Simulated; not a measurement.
## Run report: MoNH$_{2}$F$_{6}$, geometry relaxation (part 1 of 2)

- system: MoNH$_{2}$F$_{6}$, multiplicity 2
- method: UKS PBE/def2-SVP

The input holds or restrains some coordinates. It belongs to a series of runs on one base structure; here: pulled along the bonds that form and break, towards end A. Figures and captions count atoms from 1; the log counts them from 0 in places.

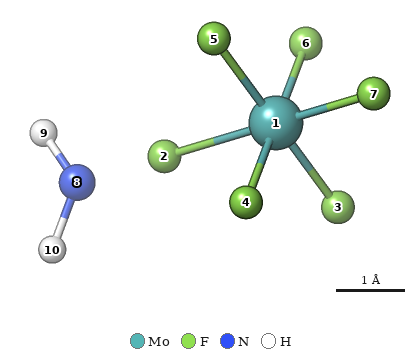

The input geometry (ball-and-stick view, seen at a tilt; atoms are numbered from 1 in the order of the input). Sticks mark near contacts. Bond lengths as drawn: F–Mo 1.77 to 2.02 Å and H–N 1.06 Å.

### Input
```yaml
crystal:
  periodic: [false, false, false]
  atoms:
    - { symbol: Mo, position_ang: [0.0, 0.0, 0.0] }
    - { symbol: F, position_ang: [0.0, 0.0, 2.02] }
    - { symbol: F, position_ang: [1.77, 0.0, 0.0] }
    - { symbol: F, position_ang: [0.0, 1.77, 0.0] }
    - { symbol: F, position_ang: [-1.77, 0.0, 0.0] }
    - { symbol: F, position_ang: [0.0, -1.77, 0.0] }
    - { symbol: F, position_ang: [0.0, 0.0, -1.77] }
    - { symbol: "N", position_ang: [0.0, 0.0, 3.6] }
    - { symbol: H, position_ang: [-0.496, -0.7725, 4.13] }
    - { symbol: H, position_ang: [0.496, 0.7725, 4.13] }
magnetization:
  spin_polarized: true
  initial_magnetization: 1
basis:
  gaussian: { orbitals: def2-SVP }
hamiltonian:
  xc: pbe
relax:
  f_tol: 0.15
  max_steps: 25
  restrain:
    - { distance: [1, 7], at: 2.48, k: 30.0 }
    - { distance: [0, 1], at: 1.77, k: 30.0 }
```

Hardware: 4 threads of AMD EPYC (Zen 3), 24 GiB of memory available, shared host.

Run as:
```bash
dft run input.yaml --threads 4 --pin off --max-ram 5120MiB --backend cpu --events-out ev --progress --plain --runs-dir out
```

### What the program printed
```
The last accepted step is kept in [file] (removed where the run ends without a failure and the disk answers)
Engine: dft, x86_64-unknown-linux-gnu
Functional definition: PBE
  parameter kappa = 0.804
  parameter beta = 0.06672455060314922
  exchange = pbe_x(kappa = kappa, mu = beta*pi^2/3)
  correlation = pbe_c(beta = beta)
1479 factors; their error is unknown
mean field evaluation 1: about -19632.2393 eV, gradient 6.9e1 eV
mean field evaluation 2: about -19238.7546 eV, gradient 2.3e2 eV
mean field evaluation 4: about -19584.9360 eV, gradient 8.9e1 eV
mean field evaluation 8: about -19633.0844 eV, gradient 5.6e1 eV
mean field evaluation 16: about -19650.7907 eV, gradient 1.2e-1 eV
mean field evaluation 32: about -19650.8757 eV, gradient 2.4e-5 eV
mean field evaluation 64: about -19650.7744 eV, gradient 6.5e-1 eV
mean field evaluation 96: about -19650.7909 eV, gradient 1.7e-2 eV
mean field evaluation 128: about -19650.5329 eV, gradient 6.7e0 eV
mean field evaluation 160: about -19650.3780 eV, gradient 7.9e0 eV
mean field evaluation 192: about -19650.8698 eV, gradient 6.9e-1 eV
mean field evaluation 224: about -19649.4395 eV, gradient 4.6e0 eV
mean field -19650.87571320 eV, -722.1563626181 hartree, gradient 2.3e-6 eV, S^2 0.756021; 16 other end points of the search recorded, 0 dependent functions left out
the calculation of the forces begins
reference -19650.87578916 eV, -722.1563654095 hartree; 39, 38 occupied and 100, 101 virtual orbitals, 1479 factors
WARN: the results are in doubt because the forces break the atoms' symmetry
relax step   1: F+E_penalty+E_count = -19650.87571320 eV  Δ(F+E_penalty+E_count) = +0.000e0 eV  max|allowed force component| = 4.121e0 eV/Å  E_restraint = 13.08750000 eV  max|allowed force component, restraints' pulls added| = 3.533e1 eV/Å  Δτ_max = 0.0000 Å  (1084 SCF iters, accepted)
  distance F 1 - N 7 = 1.5800 Å
  distance Mo 0 - F 1 = 2.0200 Å
these checks for a lower state are left out or cut short: starts, cluster_reference, orbital_swaps, neighbouring_geometries, increment
1479 factors; their error is unknown
mean field evaluation 256: about -19652.5539 eV, gradient 2.3e-2 eV
mean field -19652.49091111 eV, -722.2157200464 hartree, gradient 4.7e-6 eV, S^2 0.937713; 1 other end points of the search recorded, 0 dependent functions left out
[... from here on the field's lines of each further geometry are left out, up to the last ...]
relax step   2: F+E_penalty+E_count = -19652.49091111 eV  Δ(F+E_penalty+E_count) = -1.615e0 eV  max|allowed force component| = 1.720e0 eV/Å  E_restraint = 4.63891264 eV  max|allowed force component, restraints' pulls added| = 1.922e1 eV/Å  Δτ_max = 0.1948 Å  (115 SCF iters, accepted)
relax step   3: F+E_penalty+E_count = -19652.52643462 eV  Δ(F+E_penalty+E_count) = -3.552e-2 eV  max|allowed force component| = 3.724e0 eV/Å  E_restraint = 0.56738502 eV  max|allowed force component, restraints' pulls added| = 3.994e0 eV/Å  Δτ_max = 0.1907 Å  (237 SCF iters, accepted)
relax step   4: F+E_penalty+E_count = -19653.02727918 eV  Δ(F+E_penalty+E_count) = -5.008e-1 eV  max|allowed force component| = 2.575e0 eV/Å  E_restraint = 0.01041034 eV  max|allowed force component, restraints' pulls added| = 2.352e0 eV/Å  Δτ_max = 0.1943 Å  (83 SCF iters, accepted)
relax step   5: F+E_penalty+E_count = -19653.57456661 eV  Δ(F+E_penalty+E_count) = -5.473e-1 eV  max|allowed force component| = 2.653e0 eV/Å  E_restraint = 0.00836981 eV  max|allowed force component, restraints' pulls added| = 2.653e0 eV/Å  Δτ_max = 0.1946 Å  (58 SCF iters, accepted)
relax step   6: F+E_penalty+E_count = -19653.94416393 eV  Δ(F+E_penalty+E_count) = -3.696e-1 eV  max|allowed force component| = 1.176e0 eV/Å  E_restraint = 0.02805816 eV  max|allowed force component, restraints' pulls added| = 1.176e0 eV/Å  Δτ_max = 0.2000 Å  (47 SCF iters, accepted)
relax step   7: F+E_penalty+E_count = -19654.06534592 eV  Δ(F+E_penalty+E_count) = -1.212e-1 eV  max|allowed force component| = 1.163e0 eV/Å  E_restraint = 0.08688817 eV  max|allowed force component, restraints' pulls added| = 1.249e0 eV/Å  Δτ_max = 0.1946 Å  (45 SCF iters, accepted)
relax step   8: F+E_penalty+E_count = -19654.07022311 eV  Δ(F+E_penalty+E_count) = -4.877e-3 eV  max|allowed force component| = 1.191e0 eV/Å  E_restraint = 0.06370535 eV  max|allowed force component, restraints' pulls added| = 9.744e-1 eV/Å  Δτ_max = 0.0616 Å  (40 SCF iters, accepted)
relax step   9: F+E_penalty+E_count = -19654.08116272 eV  Δ(F+E_penalty+E_count) = -1.094e-2 eV  max|allowed force component| = 1.145e0 eV/Å  E_restraint = 0.03479047 eV  max|allowed force component, restraints' pulls added| = 4.094e-1 eV/Å  Δτ_max = 0.1314 Å  (38 SCF iters, accepted)
relax step  10: F+E_penalty+E_count = -19654.08945251 eV  Δ(F+E_penalty+E_count) = -8.290e-3 eV  max|allowed force component| = 1.098e0 eV/Å  E_restraint = 0.02591086 eV  max|allowed force component, restraints' pulls added| = 2.764e-1 eV/Å  Δτ_max = 0.1065 Å  (39 SCF iters, accepted)
relax step  11: F+E_penalty+E_count = -19654.09221184 eV  Δ(F+E_penalty+E_count) = -2.759e-3 eV  max|allowed force component| = 1.088e0 eV/Å  E_restraint = 0.02552270 eV  max|allowed force component, restraints' pulls added| = 2.433e-1 eV/Å  Δτ_max = 0.0303 Å  (38 SCF iters, accepted)
relax step  12: F+E_penalty+E_count = -19654.12066046 eV  Δ(F+E_penalty+E_count) = -2.845e-2 eV  max|allowed force component| = 9.917e-1 eV/Å  E_restraint = 0.04566791 eV  max|allowed force component, restraints' pulls added| = 9.043e-1 eV/Å  Δτ_max = 0.1955 Å  (44 SCF iters, accepted)
relax step  13: F+E_penalty+E_count = -19654.11713015 eV  Δ(F+E_penalty+E_count) = +3.530e-3 eV  max|allowed force component| = 9.924e-1 eV/Å  E_restraint = 0.02807497 eV  max|allowed force component, restraints' pulls added| = 1.917e-1 eV/Å  Δτ_max = 0.0689 Å  (40 SCF iters, accepted)
relax step  14: F+E_penalty+E_count = -19654.12061317 eV  Δ(F+E_penalty+E_count) = -3.483e-3 eV  max|allowed force component| = 1.020e0 eV/Å  E_restraint = 0.02442636 eV  max|allowed force component, restraints' pulls added| = 9.165e-2 eV/Å  Δτ_max = 0.0995 Å  (40 SCF iters, accepted)
relax step  15: F+E_penalty+E_count = -19654.12489758 eV  Δ(F+E_penalty+E_count) = -4.284e-3 eV  max|allowed force component| = 1.021e0 eV/Å  E_restraint = 0.03348642 eV  max|allowed force component, restraints' pulls added| = 6.205e-1 eV/Å  Δτ_max = 0.1976 Å  (44 SCF iters, rejected (line search))
relax step  16: F+E_penalty+E_count = -19654.12135700 eV  Δ(F+E_penalty+E_count) = -7.438e-4 eV  max|allowed force component| = 1.155e0 eV/Å  E_restraint = 0.02342341 eV  max|allowed force component, restraints' pulls added| = 3.389e-1 eV/Å  Δτ_max = 0.0957 Å  (39 SCF iters, accepted)
the calculation of the forces begins
reference -19654.12432413 eV, -722.2757468679 hartree; 39, 38 occupied and 100, 101 virtual orbitals, 1479 factors
relax step  17: F+E_penalty+E_count = -19654.12424828 eV  Δ(F+E_penalty+E_count) = -2.891e-3 eV  max|allowed force component| = 1.097e0 eV/Å  E_restraint = 0.02398245 eV  max|allowed force component, restraints' pulls added| = 1.011e-2 eV/Å  Δτ_max = 0.0254 Å  (40 SCF iters, accepted)
  distance F 1 - N 7 = 2.4867 Å
  distance Mo 0 - F 1 = 1.8094 Å
1479 factors; their error is unknown
mean field evaluation 448: about -19615.4453 eV, gradient 5.4e1 eV
```

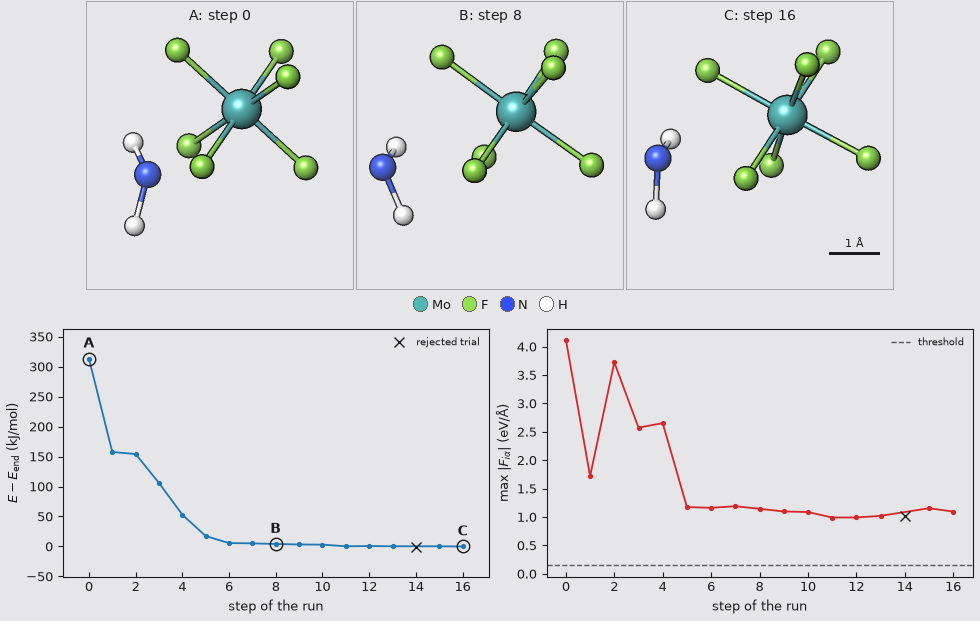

Frames of the restrained relaxation (ball-and-stick view, seen at a tilt) above the curves, on which the letters mark them (the first geometry is step 0 here and step 1 in the log).

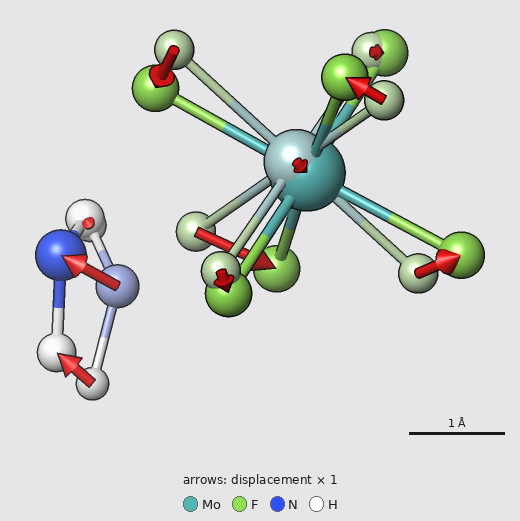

Start (faint) and end (solid) with the displacements as red arrows, at true length (ball-and-stick view, seen at a tilt). The two geometries are laid on each other by the best rigid fit. The energy falls by 313.4 kJ/mol in 16 geometry steps. The largest force component goes from 4.1 to 1.1 eV/Å. The line search rejected the trial step at point 14 (counted from 0) and went back. The atom that moves furthest after the best rigid fit is F2 (0.94 Å). Largest moves by element: F 0.94 Å, N 0.71 Å, H 0.50 Å, Mo 0.19 Å. Distances before and after: Mo1–F2 2.020 → 1.809 Å, Mo1–F3 1.770 → 1.851 Å, Mo1–F4 1.770 → 1.844 Å, N8–H10 1.060 → 1.045 Å. Among the angles that change: H9–N8–H10 120.0° → 101.2°, F2–Mo1–F7 180.0° → 177.8°. (Atoms are counted from 1 in the order of the input.)

```
mean field -19654.12424828 eV, -722.2757440803 hartree, gradient 2.6e-5 eV, S^2 0.753355; 4 other end points of the search recorded, 0 dependent functions left out
the calculation of the forces begins
reference -19654.12432413 eV, -722.2757468679 hartree; 39, 38 occupied and 100, 101 virtual orbitals, 1479 factors
Total energy: -19654.12432413 eV, -722.2757468679 hartree
Atom 0 at     0.201799    -0.028806     0.050779 Å, force    -0.441939     0.041339    -1.096948 eV/Å
Atom 1 at     0.867234    -0.099916     1.731899 Å, force     0.569629    -0.070781     0.956181 eV/Å
Atom 2 at     1.927506    -0.026175    -0.617587 Å, force    -0.000328    -0.000648    -0.001919 eV/Å
Atom 3 at     0.220841     1.814084     0.121904 Å, force     0.002103     0.002733     0.000636 eV/Å
Atom 4 at    -1.529074    -0.036363     0.668069 Å, force     0.000297    -0.000955    -0.002651 eV/Å
Atom 5 at     0.179781    -1.875298     0.003515 Å, force     0.001882     0.000686    -0.000374 eV/Å
Atom 6 at    -0.413111     0.028002    -1.691380 Å, force    -0.002055     0.002235    -0.002198 eV/Å
Atom 7 at    -0.740128     0.192893     3.606503 Å, force    -0.132485     0.021605     0.145015 eV/Å
Atom 8 at    -0.636584    -0.740439     4.065582 Å, force     0.005078     0.010111    -0.000501 eV/Å
Atom 9 at    -0.078263     0.772018     4.170715 Å, force    -0.002182    -0.006325     0.002759 eV/Å
Dipole moment:     0.145208    -0.078065     0.526229 e Å
```

### Trajectory as extended XYZ (Å, eV, eV/Å), 17 frames, from step=1 to step=17
```
10
Properties=species:S:1:pos:R:3:forces:R:3 step=1 energy=-19650.87571
Mo    0.0000    0.0000    0.0000   -1.0567  -1.2327   1.2388
F     0.0000    0.0000    2.0200    0.9003   1.0767  -0.8303
F     1.7700    0.0000    0.0000    3.6365  -0.1459   0.2719
F     0.0000    1.7700    0.0000   -0.1413   3.6970   0.2911
F    -1.7700    0.0000    0.0000   -3.5221   0.0751   0.3531
F     0.0000   -1.7700    0.0000    0.0801  -3.5632   0.3855
F     0.0000    0.0000   -1.7700    0.4558   0.5322  -3.0673
N     0.0000    0.0000    3.6000   -0.3749  -0.4800   4.1214
H    -0.4960   -0.7725    4.1300    0.4974   0.7785  -1.2790
H     0.4960    0.7725    4.1300   -0.4752  -0.7377  -1.4852
10
Properties=species:S:1:pos:R:3:forces:R:3 step=2 energy=-19652.49091
Mo   -0.0118   -0.0137   -0.0232    0.3158   0.4326   0.3292
F     0.0288    0.0334    1.8303    0.0598  -0.0386  -0.2049
F     1.8131   -0.0085    0.0034    1.1355   0.0506  -0.0221
F    -0.0079    1.8126    0.0043    0.0537   0.9533   0.0067
F    -1.8274   -0.0008    0.0050   -1.3606  -0.1352   0.0224
F    -0.0001   -1.8294    0.0060   -0.1298  -1.2183   0.0585
F     0.0148    0.0173   -1.8280   -0.0011  -0.0248  -1.5842
N    -0.0050   -0.0040    3.7599   -0.1262   0.1606   1.7202
H    -0.5065   -0.7887    4.1773    0.0523  -0.0495  -0.1323
H     0.5020    0.7819    4.1750    0.0006  -0.1306  -0.1936
```

Cost: the PBE/def2-SVP relaxation behind this (10 atoms in its input) took 1.7 min on 4 threads of AMD EPYC 7B13 (Zen 3). The machine was shared, so the time is rough. The program was a development build.
